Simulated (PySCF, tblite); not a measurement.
# C4H6: protonation, NMR shifts, part 3 of 3

tblite 0.8.0 and PySCF 2.14.0. Atoms count from 0. The steps go on from the part before.

## 18. NMR shifts (C₄H₇+, C=[C+]CC, multiplicity 1): GIAO PBE0/pcSseg-1

What the job is given:

```
{"job": {"kind": "nmr", "xc": "PBE0", "basis": "pcSseg-1", "pop": false}, "charge": 1, "multiplicity": 1}
C      2.331532    -0.178530     0.445532
C      1.089482    -0.368874     0.216385
C     -0.282596    -0.582582     0.054178
C     -1.199847     0.579550    -0.314343
H      3.015929    -0.001482    -0.402281
H     -0.435422    -0.900650     1.134020
H     -0.470266    -1.532492    -0.484380
H     -2.240789     0.287245    -0.126474
H     -1.094517     0.808716    -1.383614
H     -0.970352     1.479633     0.270537
H      2.751784    -0.187531     1.463913
```

Method: GIAO PBE0/pcSseg-1 NMR shielding, non-relativistic, gas phase.

Standard output:

```text
coarse grid: 8688 points
cycle   1  E = -155.9893834781  dE =  6.077e-01  |g| = 3.523e-01  |ddm| = 2.886e+00
cycle   2  E = -155.9486840816  dE =  4.070e-02  |g| = 5.512e-01  |ddm| = 8.225e-01
cycle   3  E = -156.0223917316  dE = -7.371e-02  |g| = 6.777e-02  |ddm| = 3.866e-01
cycle   4  E = -156.0234005724  dE = -1.009e-03  |g| = 3.457e-02  |ddm| = 7.991e-02
cycle   5  E = -156.0237052827  dE = -3.047e-04  |g| = 4.973e-03  |ddm| = 2.467e-02
cycle   6  E = -156.0237108357  dE = -5.553e-06  |g| = 2.198e-03  |ddm| = 5.846e-03
final grid: 82440 points
cycle   7  E = -156.0483222461  dE = -1.517e-05  |g| = 5.927e-03  |ddm| = 2.270e-02
cycle   8  E = -156.0483175435  dE =  4.703e-06  |g| = 7.275e-03  |ddm| = 9.313e-03
cycle   9  E = -156.0483311719  dE = -1.363e-05  |g| = 1.227e-03  |ddm| = 5.568e-03
cycle  10  E = -156.0483315494  dE = -3.775e-07  |g| = 2.106e-04  |ddm| = 8.797e-04
cycle  11  E = -156.0483315596  dE = -1.015e-08  |g| = 6.719e-05  |ddm| = 1.929e-04
cycle  12  E = -156.0483315608  dE = -1.219e-09  |g| = 1.059e-05  |ddm| = 6.183e-05
cycle  13  E = -156.0483315608  dE = -2.700e-11  |g| = 2.131e-06  |ddm| = 1.197e-05
converged SCF energy = -156.0483315608

GIAO shielding tensors (ppm)
atom      isotropic    diamagn.    paramagn.     s11        s22        s33       span
  0 C      111.437     262.743    -151.307     -9.667    143.635    200.342    210.009
  1 C     -142.102     272.098    -414.200   -261.977    -99.970    -64.359    197.619
  2 C      137.803     250.821    -113.018    110.020    147.971    155.417     45.397
  3 C      170.895     247.276     -76.381    156.702    170.315    185.669     28.966
  4 H       23.639      26.082      -2.443     21.756     23.083     26.076      4.320
  5 H       26.649      26.693      -0.044     22.714     25.071     32.164      9.450
  6 H       25.965      26.745      -0.781     21.979     24.572     31.343      9.364
  7 H       29.005      27.303       1.702     24.655     26.434     35.926     11.271
  8 H       28.930      28.244       0.687     24.790     26.711     35.289     10.499
  9 H       29.152      28.778       0.374     25.163     27.138     35.154      9.991
 10 H       23.805      26.250      -2.444     21.625     22.943     26.849      5.224
```

Wall time 7.5 s (1 thread of Arm Neoverse N1, shared host); peak memory 0.51 GiB.

Shifts follow as δ = σ(reference) − σ, with reference shieldings (ppm) from runs at the same level and on the same kind of geometry: ¹H TMS 31.27, ¹³C TMS 184.4. The references are single molecules in the gas phase. Atoms listed in one row are averaged.

| atoms | environment | σ (ppm) | δ (ppm) |
| --- | --- | --- | --- |
| C1 | carbon bonded to 2 C | -142.1 | 326.5 |
| C0 | carbon bonded to C, 2 H | 111.4 | 73.0 |
| C2 | carbon bonded to 2 C, 2 H | 137.8 | 46.6 |
| C3 | carbon bonded to C, 3 H | 170.9 | 13.5 |
| H4 | hydrogen on a carbon bonded to C | 23.64 | 7.63 |
| H10 | hydrogen on a carbon bonded to C | 23.81 | 7.46 |
| H5, H6 | hydrogen on a carbon bonded to 2 C | 26.31 | 4.96 |
| H7, H8, H9 | hydrogen on a carbon bonded to C | 29.03 | 2.24 |

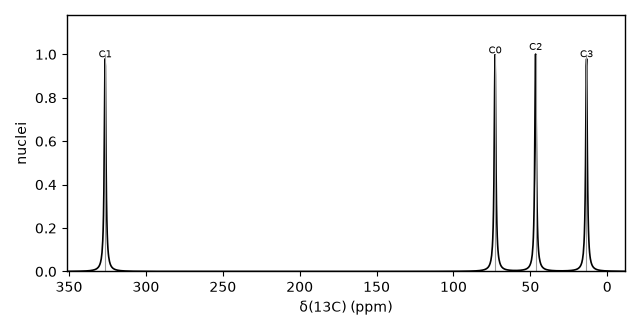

¹³C lines at the computed shifts, without couplings. Lines are broadened to a width of 1 ppm (Lorentzian).

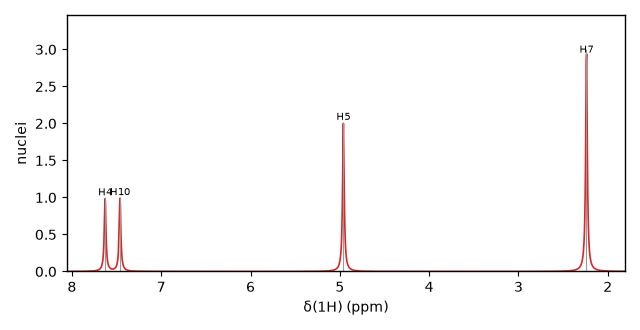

¹H lines at the computed shifts, without couplings. Lines are broadened to a width of 0.02 ppm (Lorentzian).

## 19. Spectra of the species

What the job is given:

```
{"job": {"kind": "pa", "geom": {"xc": "PBE0", "basis": "def2-SVP", "d3": "d3bj", "grid": 1}, "hess": 1, "level": {"xc": "M06-2X", "basis": "def2-TZVP", "grid": 3, "solvents": ["water"]}, "spectra": true}, "charge": 0, "multiplicity": 1}
C      2.306265     0.055658     0.060748
C      1.138500    -0.256508     0.138645
C     -0.274538    -0.607100     0.222456
C     -1.205519     0.509020    -0.247585
H      3.343050     0.327218    -0.007083
H     -0.509888    -0.880664     1.265354
H     -0.448436    -1.519566    -0.373410
H     -2.256769     0.195991    -0.164275
H     -1.006658     0.771744    -1.296842
H     -1.067884     1.417038     0.357474
```

Standard output:

```text
nmr C#CCC +0: GIAO PBE0/pcSseg-1 NMR shielding, non-relativistic, gas phase
nmr C=[C+]CC +1: GIAO PBE0/pcSseg-1 NMR shielding, non-relativistic, gas phase
```

Wall time 14 s (1 thread of Arm Neoverse N1, shared host); peak memory 0.51 GiB.

This step only lists the spectra that were run on the species above.

## 20. Single point (C₄H₆): M06-2X/def2-SVP

Geometry: PBE0-D3(BJ)/def2-SVP.

Settings changed since step 19:

```diff
@@ -1,2 +1,2 @@
-{"job": {"kind": "pa", "geom": {"xc": "PBE0", "basis": "def2-SVP", "d3": "d3bj", "grid": 1}, "hess": 1, "level": {"xc": "M06-2X", "basis": "def2-TZVP", "grid": 3, "solvents": ["water"]}, "spectra": true}, "charge": 0, "multiplicity": 1}
+{"job": {"kind": "sp", "xc": "M06-2X", "basis": "def2-SVP", "grid": 3}, "charge": 0, "multiplicity": 1}
 C      2.306265     0.055658     0.060748
```

Standard output:

```text
coarse grid: 35552 points
cycle   1  E = -155.7489555618  dE =  4.099e-01  |g| = 2.619e-01  |ddm| = 3.144e+00
cycle   2  E = -155.7628915331  dE = -1.394e-02  |g| = 1.522e-01  |ddm| = 5.375e-01
cycle   3  E = -155.7683799910  dE = -5.488e-03  |g| = 5.405e-02  |ddm| = 1.786e-01
cycle   4  E = -155.7688517071  dE = -4.717e-04  |g| = 3.416e-02  |ddm| = 7.345e-02
cycle   5  E = -155.7691457485  dE = -2.940e-04  |g| = 2.890e-03  |ddm| = 2.878e-02
cycle   6  E = -155.7691476416  dE = -1.893e-06  |g| = 8.625e-04  |ddm| = 4.197e-03
final grid: 115320 points
cycle   7  E = -155.7690908535  dE = -2.740e-06  |g| = 1.473e-03  |ddm| = 8.954e-03
cycle   8  E = -155.7690910571  dE = -2.036e-07  |g| = 1.249e-03  |ddm| = 2.464e-03
cycle   9  E = -155.7690914440  dE = -3.869e-07  |g| = 9.918e-05  |ddm| = 1.110e-03
cycle  10  E = -155.7690914448  dE = -7.593e-10  |g| = 8.867e-05  |ddm| = 1.650e-04
converged SCF energy = -155.7690914448
```

Wall time 6 s (1 thread of Arm Neoverse N1, shared host); peak memory 0.51 GiB.

Energy -155.769091 Eh. This run belongs to a set with a faulty input, which the set's summary names.

## 21. Single point (C4H7+ (triplet)): M06-2X/def2-SVP

Geometry: PBE0-D3(BJ)/def2-SVP, that of another charge or spin state.

What the job is given:

```
{"job": {"kind": "sp", "xc": "M06-2X", "basis": "def2-SVP", "grid": 3}, "charge": 1, "multiplicity": 3}
C      2.331532    -0.178530     0.445532
C      1.089482    -0.368874     0.216385
C     -0.282596    -0.582582     0.054178
C     -1.199847     0.579550    -0.314343
H      3.015929    -0.001482    -0.402281
H     -0.435422    -0.900650     1.134020
H     -0.470266    -1.532492    -0.484380
H     -2.240789     0.287245    -0.126474
H     -1.094517     0.808716    -1.383614
H     -0.970352     1.479633     0.270537
H      2.751784    -0.187531     1.463913
```

Standard output:

```text
coarse grid: 38024 points
cycle   1  E = -155.9110314185  dE =  8.906e-01  |g| = 2.163e-01  |ddm| = 2.404e+00
cycle   2  E = -155.9380794519  dE = -2.705e-02  |g| = 1.357e-01  |ddm| = 6.219e-01
cycle   3  E = -155.9493286390  dE = -1.125e-02  |g| = 3.860e-02  |ddm| = 1.748e-01
cycle   4  E = -155.9502574377  dE = -9.288e-04  |g| = 1.570e-02  |ddm| = 7.207e-02
cycle   5  E = -155.9504646475  dE = -2.072e-04  |g| = 5.608e-03  |ddm| = 2.090e-02
cycle   6  E = -155.9505135518  dE = -4.890e-05  |g| = 1.717e-03  |ddm| = 1.417e-02
cycle   7  E = -155.9505187321  dE = -5.180e-06  |g| = 8.058e-04  |ddm| = 4.584e-03
final grid: 125128 points
cycle   8  E = -155.9502038159  dE = -4.288e-06  |g| = 7.731e-04  |ddm| = 7.134e-03
cycle   9  E = -155.9502041357  dE = -3.198e-07  |g| = 5.996e-04  |ddm| = 1.690e-03
cycle  10  E = -155.9502043596  dE = -2.239e-07  |g| = 1.542e-04  |ddm| = 6.449e-04
cycle  11  E = -155.9502044180  dE = -5.834e-08  |g| = 5.864e-05  |ddm| = 4.900e-04
cycle  12  E = -155.9502044319  dE = -1.398e-08  |g| = 3.573e-05  |ddm| = 2.524e-04
cycle  13  E = -155.9502044368  dE = -4.853e-09  |g| = 1.454e-05  |ddm| = 1.867e-04
converged SCF energy = -155.9502044368
```

Wall time 16 s (1 thread of Arm Neoverse N1, shared host); peak memory 0.52 GiB.

Energy -155.950204 Eh. This run belongs to a set with a faulty input, which the set's summary names.

## 22. Protonation: M06-2X/def2-SVP

This step combines the energies above: geometries from PBE0-D3(BJ)/def2-SVP, zero-point and thermal terms from PBE0-D3(BJ)/def2-SVP.

What the job is given:

```
{"job": {"kind": "pa", "geom": {"xc": "PBE0", "basis": "def2-SVP", "d3": "d3bj", "grid": 1}, "hess": 1, "level": {"xc": "M06-2X", "basis": "def2-SVP", "grid": 3}}, "charge": 0, "multiplicity": 1}
C      2.306265     0.055658     0.060748
C      1.138500    -0.256508     0.138645
C     -0.274538    -0.607100     0.222456
C     -1.205519     0.509020    -0.247585
H      3.343050     0.327218    -0.007083
H     -0.509888    -0.880664     1.265354
H     -0.448436    -1.519566    -0.373410
H     -2.256769     0.195991    -0.164275
H     -1.006658     0.771744    -1.296842
H     -1.067884     1.417038     0.357474
```

Output (the driver's rows laid out field by field):

```text
protonation site by site, M06-2X/def2-SVP // PBE0-D3(BJ)/def2-SVP

row 1
  formula                 C4H7
  charge                  1
  multiplicity            1
  smiles                  C=[C+]CC
  kept                    yes
  pieces                  1
  point_group             C1
  atom                    0
  element                 C
  electronic              475.51
  enthalpy                460.43
  free_energy             431.92
  flags                   spin_contaminated
  share_gas               1.0
```

Wall time 22 s (1 thread of Arm Neoverse N1, shared host); peak memory 0.52 GiB.

What is wrong: the input is at fault (one of the partners is given too high a spin), so its values are no properties of the molecule.

## 23. What came out

What follows sums up all 3 parts.

```
                                                              quantity                               value
                             strongest single infrared mode (GFN2-xTB)                3032 cm⁻¹, 47 km/mol
                                          zero-point energy (GFN2-xTB)                       52.2 kcal/mol
                                                           point group                                  Cs
                                  rotational constants (main isotopes)               27.63, 4.51, 4.07 GHz
                          proton affinity (−ΔH), C0 (M06-2X/def2-TZVP)                        751.5 kJ/mol
                                ¹³C shifts against TMS (PBE0/pcSseg-1)          88.4, 73.8, 15.7, 14.6 ppm
¹H shifts against TMS (PBE0/pcSseg-1, means over atoms taken as alike)                2.14, 1.79, 1.12 ppm
                                                                  runs  0 failed, 1 ended on unsound input
```

What this shows: No mode is imaginary among the 24: a minimum at this level. Unscaled tight-binding wavenumbers are off by several per cent, some by more. Its intensities can rank the bands wrongly. The optimisation took 3 steps and gained 0.045 eV; among the close pairs (by a distance rule), C0–H4 changed most, from 1.049 to 1.074 Å (PBE0/def2-SVP). The proton affinity (−ΔH) at C0 is 751.5 kJ/mol at M06-2X/def2-TZVP; zero-point and thermal terms move it by -15.1 kJ/mol from the electronic value. At PBE0/pcSseg-1: The largest span, 304 ppm, is at C1, where the paramagnetic term is -168 ppm.
